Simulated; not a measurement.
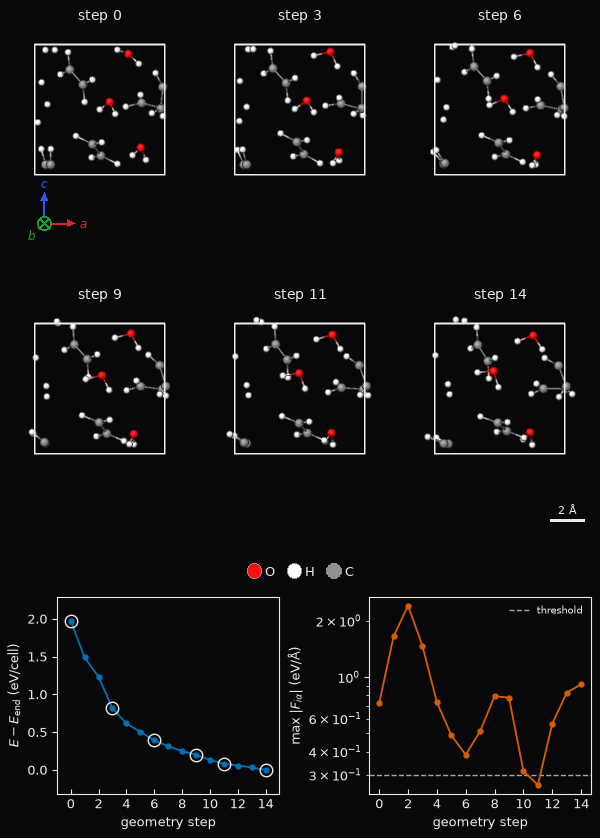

Frames of a relaxation of an amorphous cell of composition H₂₆C₁₀O₃, marked on the history of the run. The picture is a ball-and-stick view of the cell of the calculation (origin shifted), seen along the b axis.

The cell holds 3 H2O + 5 C2H4. The run prepares the start of a later molecular dynamics calculation, from a guessed geometry.

Level of theory: DFT PBE, scalar-relativistic, plane waves, PAW.

The input:
```yaml
crystal:
  lattice:
    - [7.663094, 0.0, 0.0]
    - [0.0, 7.663094, 0.0]
    - [0.0, 0.0, 7.663094]
  atoms:
    - { symbol: O, position: [0.3155136, 0.1945591, 0.4353752] }
    - { symbol: H, position: [0.2387383, 0.2761345, 0.3768403] }
    - { symbol: H, position: [0.3578338, 0.1202361, 0.342314] }
    - { symbol: O, position: [0.5549636, 0.5656619, 0.0838241] }
    - { symbol: H, position: [0.4907095, 0.4737732, 0.0254872] }
    - { symbol: H, position: [0.5940767, 0.6402189, -0.0104453] }
    - { symbol: O, position: [0.4585593, 0.8769334, 0.8036688] }
    - { symbol: H, position: [0.373791, 0.7888976, 0.8359076] }
    - { symbol: H, position: [0.5392283, 0.8155198, 0.7281957] }
    - { symbol: C, position: [0.0090064, 0.6385938, 0.6827436] }
    - { symbol: C, position: [0.1095501, 0.553445, 0.5687764] }
    - { symbol: H, position: [-0.063505, 0.7544682, 0.6459406] }
    - { symbol: H, position: [-0.0043748, 0.5954603, 0.8169065] }
    - { symbol: H, position: [0.1229313, 0.5965785, 0.4346136] }
    - { symbol: H, position: [0.1820615, 0.4375706, 0.6055794] }
    - { symbol: C, position: [0.7076572, 0.1675634, 0.3840926] }
    - { symbol: C, position: [0.7232999, 0.2183823, 0.549986] }
    - { symbol: H, position: [0.7629455, 0.242804, 0.2776912] }
    - { symbol: H, position: [0.6390057, 0.0489091, 0.3487747] }
    - { symbol: H, position: [0.7919515, 0.3370366, 0.5853039] }
    - { symbol: H, position: [0.6680116, 0.1431417, 0.6563875] }
    - { symbol: C, position: [0.1828738, -0.0362636, 0.1108995] }
    - { symbol: C, position: [0.2475983, 0.0986097, 0.0216369] }
    - { symbol: H, position: [0.0559822, -0.0301475, 0.1733522] }
    - { symbol: H, position: [0.2544725, -0.1575992, 0.124702] }
    - { symbol: H, position: [0.1759995, 0.2199453, 0.0078344] }
    - { symbol: H, position: [0.3744899, 0.0924936, -0.0408159] }
    - { symbol: C, position: [0.7146075, 0.6121418, 0.3880601] }
    - { symbol: C, position: [0.560921, 0.684161, 0.4273229] }
    - { symbol: H, position: [0.8368887, 0.6773637, 0.4169157] }
    - { symbol: H, position: [0.7236177, 0.4853953, 0.3256632] }
    - { symbol: H, position: [0.5519108, 0.8109075, 0.4897198] }
    - { symbol: H, position: [0.4386398, 0.6189391, 0.3984673] }
    - { symbol: C, position: [0.8221181, 0.1248323, 0.9536095] }
    - { symbol: C, position: [0.8613435, -0.0449005, 0.9536729] }
    - { symbol: H, position: [0.8209075, 0.2008797, 0.8342171] }
    - { symbol: H, position: [0.7898191, 0.1937843, 1.0729478] }
    - { symbol: H, position: [0.8936425, -0.1138525, 0.8343347] }
    - { symbol: H, position: [0.8625541, -0.1209479, 1.0730654] }
basis:
  ecutwfc: 420.0
kpoints:
  mp_grid: { grid: [1, 1, 1] }
hamiltonian:
  xc: pbe
scf:
  occupations: { method: fermi_dirac, width: 0.05 }
  lower_state_search: "off"
relax:
  f_tol: 0.3
  max_steps: 15
  adjacent_minimum: "off"
```

Launched with:
```bash
dft run input.yaml --threads 1 --pin off --max-ram 3072MiB --backend cpu --events-out ev --progress --plain --runs-dir out
```

Describe the path.

Answer. The relaxation stopped without meeting its thresholds, so the last structure isn't shown to be converged. It used up its limit of 15 steps. The largest move is that of H2, 2.01 Å roughly along [−1 −1 1]. By element the largest moves are H 2.01 Å, O 1.37 Å, C 0.86 Å. The cell doesn't change. Near-neighbour distances that change, for instance: O1–H3 0.969 → 0.995 Å, O4–H6 0.969 → 0.993 Å, O1–H2 0.969 → 0.982 Å, C10–H12 1.085 → 1.097 Å. Over 14 geometry steps the energy falls by 1.977 eV per cell of the calculation. The largest force component goes from 0.72 to 0.92 eV/Å. The forces were under the threshold at step 11 (counted from 0), but the run went on from there. From step 0 to 3: H5 moves most (0.54 Å), energy −1.159 eV per cell of the calculation. From step 3 to 6: H2 moves most (0.51 Å), energy −0.425 eV per cell of the calculation. From step 6 to 9: H2 moves most (0.59 Å), energy −0.191 eV per cell of the calculation. From step 9 to 11: O1 moves most (0.38 Å), energy −0.118 eV per cell of the calculation. From step 11 to 14: H3 moves most (0.56 Å), energy −84.3 meV per cell of the calculation.

```
step  E − E(0), meV/atom  largest force component, eV/Å
   0                0.00                         0.7230
   1              -12.49                         1.6516
   2              -19.08                         2.4101
   3              -29.72                         1.4722
   4              -34.90                         0.7354
   5              -37.80                         0.4892
   6              -40.62                         0.3841
   7              -42.65                         0.5147
   8              -44.28                         0.7904
   9              -45.51                         0.7767
  10              -47.33                         0.3144
  11              -48.53                         0.2654
  12              -49.21                         0.5639
  13              -49.85                         0.8258
  14              -50.69                         0.9160
```

Limits of the set-up: the periodic images lie only 7.7 Å apart, so the values are limited by the cell's size.

Timing: the PBE relaxation behind this (39 atoms in its input) lasted 44 s of wall time on one thread of Arm Neoverse V2, with a peak memory of 0.43 GiB. The host was shared, so the time is rough. The program was a development build.
